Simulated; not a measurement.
**Molecular dynamics of SnH₅OF (part 1 of 5)**

- system: SnH₅OF
- method: RKS PBE0-D4/def2-SVP

It belongs to a series of runs on one base structure; here: dynamics from the highest image of the converged band. Figures and captions count atoms from 1; the log counts them from 0 in places.

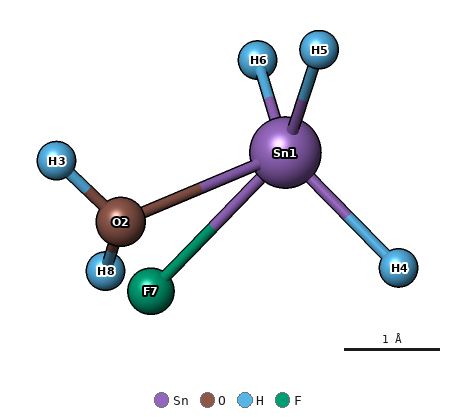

Fig. 1: The input geometry (ball-and-stick view, seen at a tilt; atoms are numbered from 1 in the order of the input). Sticks mark near contacts.

**The input**
```yaml
crystal:
  periodic: [false, false, false]
  atoms:
    - { symbol: Sn, position_ang: [0.064048, -0.147574, -0.111333] }
    - { symbol: O, position_ang: [0.128938, -0.0775, 2.066973] }
    - { symbol: H, position_ang: [-0.712046, -0.121311, 2.536488] }
    - { symbol: H, position_ang: [1.596934, 0.249641, -0.733099] }
    - { symbol: H, position_ang: [-0.925374, 1.277416, -0.11036] }
    - { symbol: H, position_ang: [-0.865979, -1.386804, -0.831038] }
    - { symbol: F, position_ang: [1.049345, -1.83013, 1.030555] }
    - { symbol: H, position_ang: [0.62873, -1.088338, 1.876114] }
basis:
  gaussian: { orbitals: def2-SVP }
hamiltonian:
  xc: pbe0
  dispersion: d4
md:
  timestep: 0.5
  n_steps: 200
  ensemble: nve
  temperature: 100.0
  initial_velocities: maxwell_boltzmann
  seed: 4695
```

Command:
```bash
dft run input.yaml --threads 1 --pin off --max-ram 2048MiB --backend cpu --events-out ev --progress --plain --runs-dir out
```

**Log**
```
Engine: dft, aarch64-unknown-linux-gnu
Functional definition: PBE0
  parameter a = 0.25
  parameter kappa = 0.804
  parameter beta = 0.06672455060314922
  exchange = (1 - a)*pbe_x(kappa = kappa, mu = beta*pi^2/3) + a*exact_x
  correlation = pbe_c(beta = beta)
920 factors; integrals over basis functions are off by at most 3.5e-4 eV
mean field evaluation 1: about -10663.5885 eV, gradient 5.0e1 eV
mean field evaluation 2: about -10657.8984 eV, gradient 7.5e1 eV
mean field evaluation 4: about -10667.6904 eV, gradient 4.1e0 eV
mean field evaluation 8: about -10667.7443 eV, gradient 6.9e-2 eV
mean field evaluation 16: about -10667.7443 eV, gradient 1.6e-5 eV
mean field -10667.74434927 eV, -392.0323739787 hartree, gradient 1.6e-5 eV, S^2 0.000000; 0 other end points of the search recorded, 0 dependent functions left out
the calculation of the forces begins
reference -10667.74437784 eV, -392.0323750287 hartree; 22, 22 occupied and 57, 57 virtual orbitals, 920 factors
md step     0: t =     0.00 fs  T =   100.0 K  F+E_penalty+E_count = -10667.84074478 eV  E_kin = 0.077556 eV  conserved = -10667.76318878 eV  (25 SCF iters)
these checks for a lower state are left out or cut short: starts, cluster_reference, orbital_swaps, neighbouring_geometries, increment
920 factors; integrals over basis functions are off by at most 3.5e-4 eV
mean field -10667.74286651 eV, -392.0323194883 hartree, gradient 2.5e-5 eV, S^2 0.000000; 0 other end points of the search recorded, 0 dependent functions left out
the calculation of the forces begins
reference -10667.74289507 eV, -392.0323205381 hartree; 22, 22 occupied and 57, 57 virtual orbitals, 920 factors
md step     1: t =     0.50 fs  T =    98.1 K  F+E_penalty+E_count = -10667.83926425 eV  E_kin = 0.076105 eV  conserved = -10667.76315930 eV  (30 SCF iters)
[... from here on the SCF iterations and repeated set-up lines of each step are left out, up to the last step ...]
md step     2: t =     1.00 fs  T =    93.0 K  F+E_penalty+E_count = -10667.83523618 eV  E_kin = 0.072155 eV  conserved = -10667.76308168 eV  (30 SCF iters)
md step     3: t =     1.50 fs  T =    86.2 K  F+E_penalty+E_count = -10667.82986076 eV  E_kin = 0.066870 eV  conserved = -10667.76299113 eV  (30 SCF iters)
md step     4: t =     2.00 fs  T =    79.4 K  F+E_penalty+E_count = -10667.82453393 eV  E_kin = 0.061604 eV  conserved = -10667.76293029 eV  (30 SCF iters)
md step     5: t =     2.50 fs  T =    73.9 K  F+E_penalty+E_count = -10667.82020071 eV  E_kin = 0.057278 eV  conserved = -10667.76292232 eV  (30 SCF iters)
md step     6: t =     3.00 fs  T =    69.7 K  F+E_penalty+E_count = -10667.81700322 eV  E_kin = 0.054046 eV  conserved = -10667.76295674 eV  (23 SCF iters)
md step     7: t =     3.50 fs  T =    66.3 K  F+E_penalty+E_count = -10667.81443560 eV  E_kin = 0.051436 eV  conserved = -10667.76299914 eV  (23 SCF iters)
md step     8: t =     4.00 fs  T =    63.0 K  F+E_penalty+E_count = -10667.81186133 eV  E_kin = 0.048845 eV  conserved = -10667.76301637 eV  (23 SCF iters)
md step     9: t =     4.50 fs  T =    59.3 K  F+E_penalty+E_count = -10667.80901993 eV  E_kin = 0.046023 eV  conserved = -10667.76299651 eV  (23 SCF iters)
md step    10: t =     5.00 fs  T =    55.8 K  F+E_penalty+E_count = -10667.80621817 eV  E_kin = 0.043266 eV  conserved = -10667.76295176 eV  (23 SCF iters)
md step    11: t =     5.50 fs  T =    53.2 K  F+E_penalty+E_count = -10667.80415007 eV  E_kin = 0.041242 eV  conserved = -10667.76290785 eV  (23 SCF iters)
md step    12: t =     6.00 fs  T =    52.4 K  F+E_penalty+E_count = -10667.80349999 eV  E_kin = 0.040610 eV  conserved = -10667.76288982 eV  (23 SCF iters)
md step    13: t =     6.50 fs  T =    53.7 K  F+E_penalty+E_count = -10667.80454796 eV  E_kin = 0.041636 eV  conserved = -10667.76291156 eV  (23 SCF iters)
md step    14: t =     7.00 fs  T =    56.7 K  F+E_penalty+E_count = -10667.80694754 eV  E_kin = 0.043977 eV  conserved = -10667.76297093 eV  (23 SCF iters)
md step    15: t =     7.50 fs  T =    60.2 K  F+E_penalty+E_count = -10667.80975858 eV  E_kin = 0.046709 eV  conserved = -10667.76305008 eV  (30 SCF iters)
md step    16: t =     8.00 fs  T =    62.7 K  F+E_penalty+E_count = -10667.81173224 eV  E_kin = 0.048612 eV  conserved = -10667.76312041 eV  (29 SCF iters)
md step    17: t =     8.50 fs  T =    62.7 K  F+E_penalty+E_count = -10667.81176385 eV  E_kin = 0.048612 eV  conserved = -10667.76315212 eV  (29 SCF iters)
md step    18: t =     9.00 fs  T =    59.6 K  F+E_penalty+E_count = -10667.80935287 eV  E_kin = 0.046224 eV  conserved = -10667.76312912 eV  (26 SCF iters)
md step    19: t =     9.50 fs  T =    53.9 K  F+E_penalty+E_count = -10667.80485172 eV  E_kin = 0.041793 eV  conserved = -10667.76305909 eV  (30 SCF iters)
md step    20: t =    10.00 fs  T =    46.9 K  F+E_penalty+E_count = -10667.79933703 eV  E_kin = 0.036362 eV  conserved = -10667.76297462 eV  (30 SCF iters)
md step    21: t =    10.50 fs  T =    40.2 K  F+E_penalty+E_count = -10667.79410681 eV  E_kin = 0.031190 eV  conserved = -10667.76291643 eV  (23 SCF iters)
md step    22: t =    11.00 fs  T =    35.0 K  F+E_penalty+E_count = -10667.79005952 eV  E_kin = 0.027151 eV  conserved = -10667.76290850 eV  (23 SCF iters)
md step    23: t =    11.50 fs  T =    31.4 K  F+E_penalty+E_count = -10667.78733003 eV  E_kin = 0.024387 eV  conserved = -10667.76294274 eV  (23 SCF iters)
md step    24: t =    12.00 fs  T =    28.9 K  F+E_penalty+E_count = -10667.78540714 eV  E_kin = 0.022421 eV  conserved = -10667.76298660 eV  (23 SCF iters)
md step    25: t =    12.50 fs  T =    26.6 K  F+E_penalty+E_count = -10667.78362287 eV  E_kin = 0.020617 eV  conserved = -10667.76300634 eV  (23 SCF iters)
md step    26: t =    13.00 fs  T =    24.1 K  F+E_penalty+E_count = -10667.78166767 eV  E_kin = 0.018680 eV  conserved = -10667.76298749 eV  (23 SCF iters)
md step    27: t =    13.50 fs  T =    21.8 K  F+E_penalty+E_count = -10667.77982111 eV  E_kin = 0.016881 eV  conserved = -10667.76293969 eV  (23 SCF iters)
md step    28: t =    14.00 fs  T =    20.5 K  F+E_penalty+E_count = -10667.77881353 eV  E_kin = 0.015926 eV  conserved = -10667.76288782 eV  (23 SCF iters)
md step    29: t =    14.50 fs  T =    21.4 K  F+E_penalty+E_count = -10667.77944453 eV  E_kin = 0.016586 eV  conserved = -10667.76285855 eV  (23 SCF iters)
md step    30: t =    15.00 fs  T =    24.9 K  F+E_penalty+E_count = -10667.78216611 eV  E_kin = 0.019297 eV  conserved = -10667.76286930 eV  (23 SCF iters)
md step    31: t =    15.50 fs  T =    30.8 K  F+E_penalty+E_count = -10667.78680697 eV  E_kin = 0.023885 eV  conserved = -10667.76292237 eV  (24 SCF iters)
md step    32: t =    16.00 fs  T =    38.1 K  F+E_penalty+E_count = -10667.79253705 eV  E_kin = 0.029533 eV  conserved = -10667.76300378 eV  (31 SCF iters)
md step    33: t =    16.50 fs  T =    45.1 K  F+E_penalty+E_count = -10667.79809106 eV  E_kin = 0.035004 eV  conserved = -10667.76308690 eV  (31 SCF iters)
md step    34: t =    17.00 fs  T =    50.3 K  F+E_penalty+E_count = -10667.80219017 eV  E_kin = 0.039049 eV  conserved = -10667.76314111 eV  (31 SCF iters)
md step    35: t =    17.50 fs  T =    52.7 K  F+E_penalty+E_count = -10667.80401872 eV  E_kin = 0.040874 eV  conserved = -10667.76314487 eV  (31 SCF iters)
md step    36: t =    18.00 fs  T =    52.2 K  F+E_penalty+E_count = -10667.80354903 eV  E_kin = 0.040450 eV  conserved = -10667.76309870 eV  (31 SCF iters)
md step    37: t =    18.50 fs  T =    49.6 K  F+E_penalty+E_count = -10667.80152208 eV  E_kin = 0.038494 eV  conserved = -10667.76302842 eV  (31 SCF iters)
md step    38: t =    19.00 fs  T =    46.5 K  F+E_penalty+E_count = -10667.79904374 eV  E_kin = 0.036071 eV  conserved = -10667.76297257 eV  (26 SCF iters)
md step    39: t =    19.50 fs  T =    43.9 K  F+E_penalty+E_count = -10667.79699758 eV  E_kin = 0.034040 eV  conserved = -10667.76295758 eV  (31 SCF iters)
md step    40: t =    20.00 fs  T =    42.1 K  F+E_penalty+E_count = -10667.79563982 eV  E_kin = 0.032659 eV  conserved = -10667.76298101 eV  (31 SCF iters)
md step    41: t =    20.50 fs  T =    40.8 K  F+E_penalty+E_count = -10667.79463578 eV  E_kin = 0.031621 eV  conserved = -10667.76301434 eV  (23 SCF iters)
md step    42: t =    21.00 fs  T =    39.3 K  F+E_penalty+E_count = -10667.79348770 eV  E_kin = 0.030463 eV  conserved = -10667.76302515 eV  (23 SCF iters)
md step    43: t =    21.50 fs  T =    37.4 K  F+E_penalty+E_count = -10667.79202980 eV  E_kin = 0.029031 eV  conserved = -10667.76299867 eV  (24 SCF iters)
md step    44: t =    22.00 fs  T =    35.7 K  F+E_penalty+E_count = -10667.79066291 eV  E_kin = 0.027718 eV  conserved = -10667.76294464 eV  (23 SCF iters)
md step    45: t =    22.50 fs  T =    35.2 K  F+E_penalty+E_count = -10667.79021456 eV  E_kin = 0.027325 eV  conserved = -10667.76288908 eV  (23 SCF iters)
md step    46: t =    23.00 fs  T =    37.0 K  F+E_penalty+E_count = -10667.79154143 eV  E_kin = 0.028682 eV  conserved = -10667.76285989 eV  (22 SCF iters)
md step    47: t =    23.50 fs  T =    41.5 K  F+E_penalty+E_count = -10667.79509369 eV  E_kin = 0.032219 eV  conserved = -10667.76287459 eV  (22 SCF iters)
md step    48: t =    24.00 fs  T =    48.6 K  F+E_penalty+E_count = -10667.80063487 eV  E_kin = 0.037701 eV  conserved = -10667.76293426 eV  (23 SCF iters)
md step    49: t =    24.50 fs  T =    57.0 K  F+E_penalty+E_count = -10667.80722268 eV  E_kin = 0.044200 eV  conserved = -10667.76302256 eV  (24 SCF iters)
md step    50: t =    25.00 fs  T =    64.9 K  F+E_penalty+E_count = -10667.81346547 eV  E_kin = 0.050355 eV  conserved = -10667.76311075 eV  (31 SCF iters)
md step    51: t =    25.50 fs  T =    70.7 K  F+E_penalty+E_count = -10667.81797950 eV  E_kin = 0.054813 eV  conserved = -10667.76316626 eV  (31 SCF iters)
md step    52: t =    26.00 fs  T =    73.1 K  F+E_penalty+E_count = -10667.81989566 eV  E_kin = 0.056729 eV  conserved = -10667.76316688 eV  (31 SCF iters)
md step    53: t =    26.50 fs  T =    72.3 K  F+E_penalty+E_count = -10667.81919895 eV  E_kin = 0.056086 eV  conserved = -10667.76311337 eV  (31 SCF iters)
md step    54: t =    27.00 fs  T =    69.2 K  F+E_penalty+E_count = -10667.81670681 eV  E_kin = 0.053673 eV  conserved = -10667.76303334 eV  (31 SCF iters)
md step    55: t =    27.50 fs  T =    65.3 K  F+E_penalty+E_count = -10667.81364122 eV  E_kin = 0.050673 eV  conserved = -10667.76296807 eV  (31 SCF iters)
md step    56: t =    28.00 fs  T =    62.0 K  F+E_penalty+E_count = -10667.81099966 eV  E_kin = 0.048052 eV  conserved = -10667.76294781 eV  (31 SCF iters)
md step    57: t =    28.50 fs  T =    59.5 K  F+E_penalty+E_count = -10667.80909839 eV  E_kin = 0.046126 eV  conserved = -10667.76297224 eV  (30 SCF iters)
md step    58: t =    29.00 fs  T =    57.5 K  F+E_penalty+E_count = -10667.80757419 eV  E_kin = 0.044561 eV  conserved = -10667.76301286 eV  (26 SCF iters)
md step    59: t =    29.50 fs  T =    55.2 K  F+E_penalty+E_count = -10667.80581237 eV  E_kin = 0.042778 eV  conserved = -10667.76303434 eV  (30 SCF iters)
md step    60: t =    30.00 fs  T =    52.2 K  F+E_penalty+E_count = -10667.80348457 eV  E_kin = 0.040467 eV  conserved = -10667.76301724 eV  (23 SCF iters)
md step    61: t =    30.50 fs  T =    48.8 K  F+E_penalty+E_count = -10667.80085256 eV  E_kin = 0.037886 eV  conserved = -10667.76296680 eV  (23 SCF iters)
md step    62: t =    31.00 fs  T =    46.1 K  F+E_penalty+E_count = -10667.79869636 eV  E_kin = 0.035790 eV  conserved = -10667.76290629 eV  (23 SCF iters)
md step    63: t =    31.50 fs  T =    45.2 K  F+E_penalty+E_count = -10667.79795724 eV  E_kin = 0.035094 eV  conserved = -10667.76286371 eV  (23 SCF iters)
md step    64: t =    32.00 fs  T =    47.0 K  F+E_penalty+E_count = -10667.79929992 eV  E_kin = 0.036440 eV  conserved = -10667.76285956 eV  (23 SCF iters)
md step    65: t =    32.50 fs  T =    51.4 K  F+E_penalty+E_count = -10667.80278683 eV  E_kin = 0.039887 eV  conserved = -10667.76289979 eV  (23 SCF iters)
md step    66: t =    33.00 fs  T =    57.8 K  F+E_penalty+E_count = -10667.80778307 eV  E_kin = 0.044809 eV  conserved = -10667.76297369 eV  (23 SCF iters)
md step    67: t =    33.50 fs  T =    64.6 K  F+E_penalty+E_count = -10667.81312756 eV  E_kin = 0.050071 eV  conserved = -10667.76305657 eV  (30 SCF iters)
md step    68: t =    34.00 fs  T =    70.2 K  F+E_penalty+E_count = -10667.81752487 eV  E_kin = 0.054407 eV  conserved = -10667.76311769 eV  (30 SCF iters)
md step    69: t =    34.50 fs  T =    73.4 K  F+E_penalty+E_count = -10667.82002655 eV  E_kin = 0.056894 eV  conserved = -10667.76313300 eV  (30 SCF iters)
md step    70: t =    35.00 fs  T =    73.9 K  F+E_penalty+E_count = -10667.82039918 eV  E_kin = 0.057300 eV  conserved = -10667.76309880 eV  (30 SCF iters)
md step    71: t =    35.50 fs  T =    72.4 K  F+E_penalty+E_count = -10667.81917277 eV  E_kin = 0.056135 eV  conserved = -10667.76303728 eV  (30 SCF iters)
md step    72: t =    36.00 fs  T =    70.0 K  F+E_penalty+E_count = -10667.81729472 eV  E_kin = 0.054308 eV  conserved = -10667.76298625 eV  (30 SCF iters)
md step    73: t =    36.50 fs  T =    67.8 K  F+E_penalty+E_count = -10667.81555654 eV  E_kin = 0.052582 eV  conserved = -10667.76297486 eV  (30 SCF iters)
md step    74: t =    37.00 fs  T =    66.0 K  F+E_penalty+E_count = -10667.81415393 eV  E_kin = 0.051151 eV  conserved = -10667.76300340 eV  (30 SCF iters)
md step    75: t =    37.50 fs  T =    64.0 K  F+E_penalty+E_count = -10667.81268080 eV  E_kin = 0.049637 eV  conserved = -10667.76304360 eV  (30 SCF iters)
md step    76: t =    38.00 fs  T =    61.2 K  F+E_penalty+E_count = -10667.81055185 eV  E_kin = 0.047492 eV  conserved = -10667.76305976 eV  (30 SCF iters)
md step    77: t =    38.50 fs  T =    57.4 K  F+E_penalty+E_count = -10667.80754355 eV  E_kin = 0.044511 eV  conserved = -10667.76303242 eV  (26 SCF iters)
md step    78: t =    39.00 fs  T =    53.0 K  F+E_penalty+E_count = -10667.80409441 eV  E_kin = 0.041126 eV  conserved = -10667.76296860 eV  (30 SCF iters)
md step    79: t =    39.50 fs  T =    49.4 K  F+E_penalty+E_count = -10667.80120414 eV  E_kin = 0.038309 eV  conserved = -10667.76289512 eV  (24 SCF iters)
md step    80: t =    40.00 fs  T =    47.9 K  F+E_penalty+E_count = -10667.80002249 eV  E_kin = 0.037179 eV  conserved = -10667.76284392 eV  (23 SCF iters)
md step    81: t =    40.50 fs  T =    49.7 K  F+E_penalty+E_count = -10667.80135044 eV  E_kin = 0.038512 eV  conserved = -10667.76283838 eV  (23 SCF iters)
md step    82: t =    41.00 fs  T =    54.7 K  F+E_penalty+E_count = -10667.80527131 eV  E_kin = 0.042386 eV  conserved = -10667.76288497 eV  (23 SCF iters)
md step    83: t =    41.50 fs  T =    62.0 K  F+E_penalty+E_count = -10667.81104884 eV  E_kin = 0.048078 eV  conserved = -10667.76297083 eV  (24 SCF iters)
md step    84: t =    42.00 fs  T =    70.0 K  F+E_penalty+E_count = -10667.81733253 eV  E_kin = 0.054265 eV  conserved = -10667.76306722 eV  (31 SCF iters)
md step    85: t =    42.50 fs  T =    76.7 K  F+E_penalty+E_count = -10667.82261265 eV  E_kin = 0.059474 eV  conserved = -10667.76313890 eV  (31 SCF iters)
md step    86: t =    43.00 fs  T =    80.7 K  F+E_penalty+E_count = -10667.82577059 eV  E_kin = 0.062612 eV  conserved = -10667.76315879 eV  (31 SCF iters)
md step    87: t =    43.50 fs  T =    81.7 K  F+E_penalty+E_count = -10667.82649307 eV  E_kin = 0.063370 eV  conserved = -10667.76312292 eV  (31 SCF iters)
md step    88: t =    44.00 fs  T =    80.3 K  F+E_penalty+E_count = -10667.82532512 eV  E_kin = 0.062269 eV  conserved = -10667.76305567 eV  (31 SCF iters)
md step    89: t =    44.50 fs  T =    77.7 K  F+E_penalty+E_count = -10667.82329074 eV  E_kin = 0.060293 eV  conserved = -10667.76299768 eV  (31 SCF iters)
md step    90: t =    45.00 fs  T =    75.2 K  F+E_penalty+E_count = -10667.82127429 eV  E_kin = 0.058294 eV  conserved = -10667.76298003 eV  (31 SCF iters)
md step    91: t =    45.50 fs  T =    72.9 K  F+E_penalty+E_count = -10667.81955023 eV  E_kin = 0.056547 eV  conserved = -10667.76300343 eV  (31 SCF iters)
md step    92: t =    46.00 fs  T =    70.6 K  F+E_penalty+E_count = -10667.81776983 eV  E_kin = 0.054730 eV  conserved = -10667.76303963 eV  (31 SCF iters)
md step    93: t =    46.50 fs  T =    67.5 K  F+E_penalty+E_count = -10667.81538401 eV  E_kin = 0.052331 eV  conserved = -10667.76305347 eV  (31 SCF iters)
md step    94: t =    47.00 fs  T =    63.4 K  F+E_penalty+E_count = -10667.81217765 eV  E_kin = 0.049151 eV  conserved = -10667.76302665 eV  (31 SCF iters)
md step    95: t =    47.50 fs  T =    58.8 K  F+E_penalty+E_count = -10667.80855698 eV  E_kin = 0.045590 eV  conserved = -10667.76296662 eV  (31 SCF iters)
md step    96: t =    48.00 fs  T =    54.9 K  F+E_penalty+E_count = -10667.80544490 eV  E_kin = 0.042545 eV  conserved = -10667.76289940 eV  (25 SCF iters)
md step    97: t =    48.50 fs  T =    52.9 K  F+E_penalty+E_count = -10667.80388383 eV  E_kin = 0.041029 eV  conserved = -10667.76285512 eV  (23 SCF iters)
md step    98: t =    49.00 fs  T =    53.8 K  F+E_penalty+E_count = -10667.80456621 eV  E_kin = 0.041711 eV  conserved = -10667.76285510 eV  (24 SCF iters)
md step    99: t =    49.50 fs  T =    57.5 K  F+E_penalty+E_count = -10667.80749860 eV  E_kin = 0.044594 eV  conserved = -10667.76290415 eV  (24 SCF iters)
md step   100: t =    50.00 fs  T =    63.1 K  F+E_penalty+E_count = -10667.81192613 eV  E_kin = 0.048938 eV  conserved = -10667.76298839 eV  (31 SCF iters)
md step   101: t =    50.50 fs  T =    69.0 K  F+E_penalty+E_count = -10667.81655494 eV  E_kin = 0.053477 eV  conserved = -10667.76307823 eV  (31 SCF iters)
md step   102: t =    51.00 fs  T =    73.3 K  F+E_penalty+E_count = -10667.82002028 eV  E_kin = 0.056883 eV  conserved = -10667.76313739 eV  (31 SCF iters)
md step   103: t =    51.50 fs  T =    75.2 K  F+E_penalty+E_count = -10667.82145096 eV  E_kin = 0.058313 eV  conserved = -10667.76313777 eV  (31 SCF iters)
md step   104: t =    52.00 fs  T =    74.5 K  F+E_penalty+E_count = -10667.82089380 eV  E_kin = 0.057818 eV  conserved = -10667.76307582 eV  (31 SCF iters)
md step   105: t =    52.50 fs  T =    72.7 K  F+E_penalty+E_count = -10667.81935096 eV  E_kin = 0.056371 eV  conserved = -10667.76298015 eV  (31 SCF iters)
md step   106: t =    53.00 fs  T =    71.5 K  F+E_penalty+E_count = -10667.81832709 eV  E_kin = 0.055427 eV  conserved = -10667.76290029 eV  (31 SCF iters)
md step   107: t =    53.50 fs  T =    72.5 K  F+E_penalty+E_count = -10667.81906906 eV  E_kin = 0.056191 eV  conserved = -10667.76287853 eV  (23 SCF iters)
md step   108: t =    54.00 fs  T =    76.1 K  F+E_penalty+E_count = -10667.82192428 eV  E_kin = 0.059001 eV  conserved = -10667.76292346 eV  (24 SCF iters)
md step   109: t =    54.50 fs  T =    81.5 K  F+E_penalty+E_count = -10667.82621041 eV  E_kin = 0.063204 eV  conserved = -10667.76300605 eV  (31 SCF iters)
md step   110: t =    55.00 fs  T =    87.1 K  F+E_penalty+E_count = -10667.83065413 eV  E_kin = 0.067574 eV  conserved = -10667.76308059 eV  (31 SCF iters)
md step   111: t =    55.50 fs  T =    91.5 K  F+E_penalty+E_count = -10667.83408992 eV  E_kin = 0.070978 eV  conserved = -10667.76311231 eV  (31 SCF iters)
md step   112: t =    56.00 fs  T =    94.0 K  F+E_penalty+E_count = -10667.83600232 eV  E_kin = 0.072910 eV  conserved = -10667.76309261 eV  (31 SCF iters)
```

The PBE0-D4/def2-SVP dynamics run behind this (8 atoms in its input) needed 10 min of wall time on one thread of Arm Neoverse V2, with a peak memory of 0.15 GiB. The host was shared, so the time is rough. The program was a development build.
